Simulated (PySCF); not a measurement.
# C2H2F3I (1,1,1-trifluoro-2-iodoethane): levels of theory compared

Aim: a comparison of 4 runs (B3LYP/def2-SVP, PBE0/def2-SVP, SVWN5/def2-SVP, r2SCAN/def2-SVP) of C2H2F3I (1,1,1-trifluoro-2-iodoethane). Input form: a Python script.

The calculation is run with PySCF 2.14.0.

### Step 1. The structure to begin with

C2H2F3I has 8 atoms, charge 0, and is taken as a singlet. As SMILES, `FC(F)(F)CI`. The C5–H8 distance was set to 1.958 Å, away from the relaxed value. At this shape a bond of the SMILES string is far longer than usual.

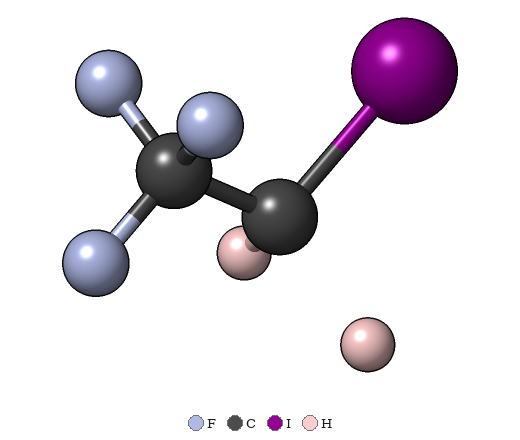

The structure, seen from a chosen angle (fluorine light blue, carbon dark grey, iodine purple, hydrogen pink).

### Step 2. A single-point energy at B3LYP/def2-SVP (core potential) (run 1)

Contents of job.py:

```python
from pyscf import gto, dft

molecule = gto.M(
    atom=[
    ('F', (-1.227269, -1.224451, 1.844963)),
    ('C', (-0.358369, -0.851321, 0.902163)),
    ('F', (0.812451, -0.633641, 1.506613)),
    ('F', (-0.184109, -1.914101, 0.097393)),
    ('C', (-0.835709, 0.336809, 0.100853)),
    ('I', (-1.116179, 2.030079, 1.369753)),
    ('H', (-1.787029, 0.091919, -0.367497)),
    ('H', (0.509890, 0.781430, -1.250380)),
],
    spin=0,
    ecp={'I': 'def2-svp'},
    verbose=4,
    max_memory=1860,
    basis='def2-svp',
)

mf = dft.RKS(molecule, xc='b3lyp')
mf.grids.level = 5
mf.conv_tol = 1e-10
mf.kernel()
if not mf.converged:
    mf = mf.newton().run(mf.mo_coeff, mf.mo_occ)

energy = mf.e_tot
print(f'total energy: {energy:.8f} hartree')
```

Launch:

```
$ OMP_NUM_THREADS=1 python job.py
```

The log of the run:

```text
PySCF version 2.14.0

[... 84 lines left out ...]
converged SCF energy = -674.329406367176
total energy: -674.32940637 hartree
```

Wall time 30 s (1 thread of Intel Xeon Platinum 8375C at 2.90GHz (Ice Lake), shared host); peak memory 0.57 GiB.

### Step 3. A single-point energy at PBE0/def2-SVP (core potential) (run 2)

Contents of input.py:

```python
from pyscf import gto, dft

mol = gto.Mole()
mol.atom = [
    ('F', (-1.227269, -1.224451, 1.844963)),
    ('C', (-0.358369, -0.851321, 0.902163)),
    ('F', (0.812451, -0.633641, 1.506613)),
    ('F', (-0.184109, -1.914101, 0.097393)),
    ('C', (-0.835709, 0.336809, 0.100853)),
    ('I', (-1.116179, 2.030079, 1.369753)),
    ('H', (-1.787029, 0.091919, -0.367497)),
    ('H', (0.509890, 0.781430, -1.250380)),
]
mol.basis = 'def2-svp'
mol.max_memory = 1860
mol.charge = 0
mol.ecp = {'I': 'def2-svp'}
mol.verbose = 3
mol.build()

mf = dft.RKS(mol, xc='pbe0')
mf.conv_tol = 1e-10
mf.grids.level = 5
mf.kernel()
if not mf.converged:
    mf = mf.newton().run(mf.mo_coeff, mf.mo_occ)

e_tot = mf.e_tot
print(f'total energy: {e_tot:.8f} hartree')
```

Launch:

```
$ OMP_NUM_THREADS=1 python input.py
```

The log of the run:

```text
converged SCF energy = -673.878297093024
total energy: -673.87829709 hartree
```

Wall time 32 s (1 thread of Intel Xeon Platinum 8375C at 2.90GHz (Ice Lake), shared host); peak memory 0.57 GiB.

Run 3 isn't shown in full; the table further down has it.

### Step 4. The energy at r2SCAN/def2-SVP (core potential) (run 4)

Contents of job.py:

```python
from pyscf import gto, dft

mol = gto.Mole()
mol.atom = [
    ('F', (-1.227269, -1.224451, 1.844963)),
    ('C', (-0.358369, -0.851321, 0.902163)),
    ('F', (0.812451, -0.633641, 1.506613)),
    ('F', (-0.184109, -1.914101, 0.097393)),
    ('C', (-0.835709, 0.336809, 0.100853)),
    ('I', (-1.116179, 2.030079, 1.369753)),
    ('H', (-1.787029, 0.091919, -0.367497)),
    ('H', (0.509890, 0.781430, -1.250380)),
]
mol.ecp = {'I': 'def2-svp'}
mol.basis = 'def2-svp'
mol.max_memory = 1860
mol.verbose = 3
mol.charge = 0
mol.build()

calc0 = dft.RKS(mol)
calc0.xc = 'r2scan'
calc0.conv_tol = 1e-10
calc0.grids.level = 5
calc0.kernel()
if not calc0.converged:
    calc0 = calc0.newton().run(calc0.mo_coeff, calc0.mo_occ)

energy = calc0.e_tot
print('Final energy', energy)
```

Launch:

```
$ OMP_NUM_THREADS=1 python job.py
```

The log of the run:

```text
converged SCF energy = -674.186702799746
Final energy -674.1867027997462
```

Wall time 57 s (1 thread of Intel Xeon Platinum 8375C at 2.90GHz (Ice Lake), shared host); peak memory 0.59 GiB.

### Step 5. The series

```tsv
run	level	energy (Eh)	dipole moment (D)	HOMO energy (eV)	LUMO energy (eV)	wall time
1	B3LYP/def2-SVP (core potential)	-674.329406	1.64	-7.40	-3.20	30 s
2	PBE0/def2-SVP (core potential)	-673.878297	1.68	-7.65	-3.00	32 s
3	SVWN5/def2-SVP (core potential)	-671.254398	1.56	-6.62	-3.86	16 s
4	r2SCAN/def2-SVP (core potential)	-674.186703	1.57	-6.86	-3.80	57 s
```

### Step 6. Summary of results

| quantity | value |
| --- | --- |
| run 4: total energy | -674.18670 Eh |
| run 4: dipole moment | 1.57 D |
| run 4: HOMO energy | -6.86 eV |
| run 4: LUMO energy | -3.80 eV |
| run 4: HOMO–LUMO gap | 3.06 eV |

The dipole moment (its size) runs from 1.56 D (SVWN5/def2-SVP) to 1.68 D (PBE0/def2-SVP). The HOMO–LUMO gap runs from 2.76 eV (SVWN5/def2-SVP) to 4.65 eV (PBE0/def2-SVP). Totals of different functionals can't be ranked against each other. In runs 1, 2, 3, 4 a closed-shell determinant meets a far-stretched bond, which it describes badly. All runs together took 2.3 min, the longest 57 s.
